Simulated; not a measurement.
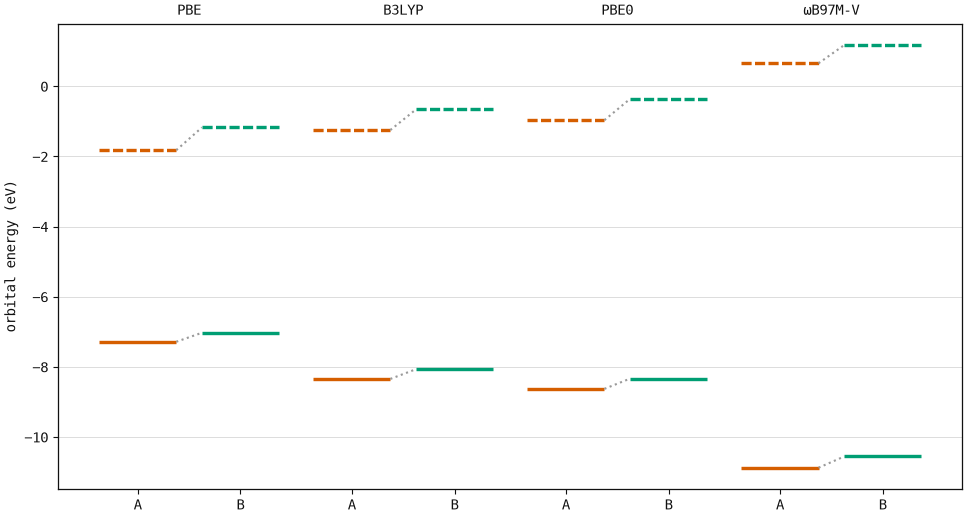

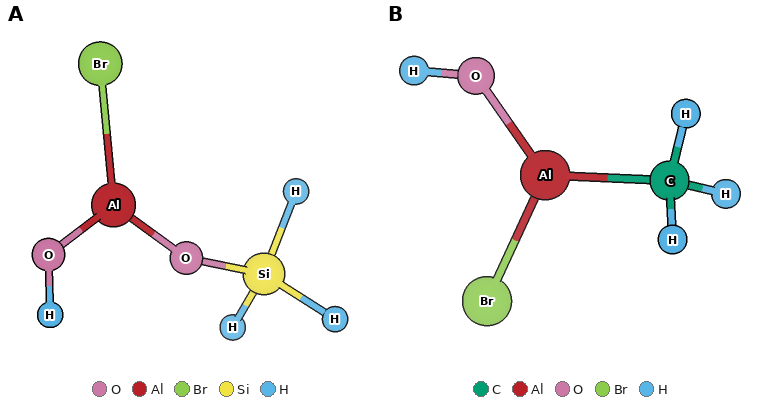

One change: A, AlSiH₄O₂Br (SMILES [OH][Al]([Br])[O][SiH3]), becomes B, CH₄AlBrO (SMILES [CH3][Al]([OH])[Br]). SiH₃O (bound through O) on Al is replaced by CH₃. HOMO (solid) and LUMO (dashed) computed in def2-TZVPP at PBE0-D4/def2-TZVP geometries, both minima by their frequencies, gas phase. Empty levels above zero depend strongly on the basis.

> What does the change do to HOMO and LUMO?

PBE: the HOMO rises by 0.26 eV, the LUMO rises by 0.65 eV, and the separation goes from 5.46 to 5.85 eV. B3LYP: the HOMO rises by 0.28 eV, the LUMO rises by 0.59 eV, and the separation goes from 7.10 to 7.41 eV. PBE0: the HOMO rises by 0.29 eV, the LUMO rises by 0.61 eV, and the separation goes from 7.66 to 7.98 eV. ωB97M-V: the HOMO rises by 0.32 eV, the LUMO rises by 0.52 eV, and the separation goes from 11.53 to 11.73 eV.

> Do the functionals agree on the effect?

They agree on the direction for both levels; the HOMO shift lies between 0.26 and 0.32 eV and the LUMO shift between 0.52 and 0.65 eV, while the separations themselves differ by up to 6.1 eV between functionals.

Known limits of this run: one conformer of each flexible molecule.
